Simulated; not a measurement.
# How the atoms sit in Ga₄As₃P

Ga₄As₃P, tetragonal, space group P4̄m2 (No. 115), with a = 3.962 Å and c = 11.204 Å. Cell and atoms were relaxed with PBEsol.

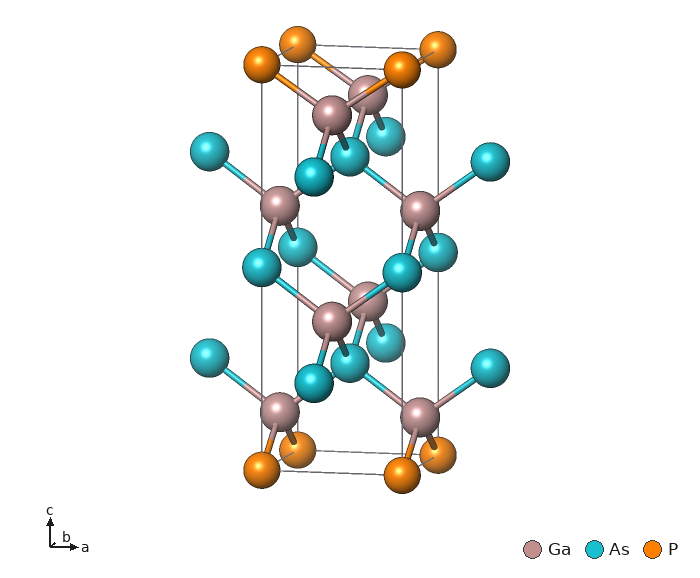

The frame is the conventional cell. Atoms beyond the cell are drawn where they complete the neighbours of those inside.

Of the 4 Ga atoms in the cell, 2 have two As and two P neighbours, 2.38–2.44 Å away, at the corners of a tetrahedron. The other 2 have four As neighbours, 2.44 Å away, at the corners of a tetrahedron. Each As is bound to four Ga. Each P is bound to four Ga. The bonds link all atoms into one three-dimensional net.

The conventional cell holds 1 formula unit in 175.9 Å³, which makes a density of 5.05 g/cm³. The structure was constructed for the calculation and doesn't come from an experiment.

The run (cell relaxation, PBEsol, Ga4As3P, 8 atoms, k-mesh 8×8×2, cutoff 420 eV) took 16 s on 8 threads of Arm Neoverse V2, shared host.
